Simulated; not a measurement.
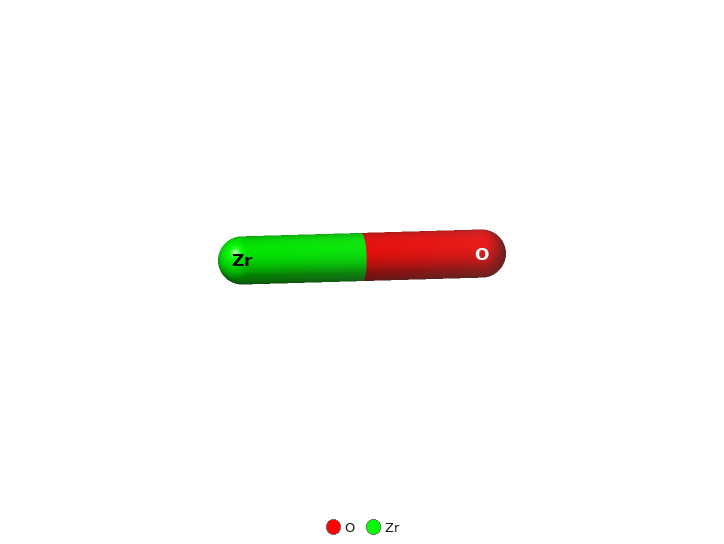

Charge 0, singlet. Computed geometry: PBE-D4/def2-SVP optimisation. No frequency run is at hand to confirm it as a minimum. Other spin states may lie lower.

Count the atoms of each element.

ZrO, 2 atoms: 1 zirconium and 1 oxygen.

Give the symmetry (Schoenflies symbol).

C∞v.

Run time: the run behind this (2 atoms in its input) took 3 s of wall time on 2 threads of AMD EPYC 7R13. The host was shared, and the program was a development build.
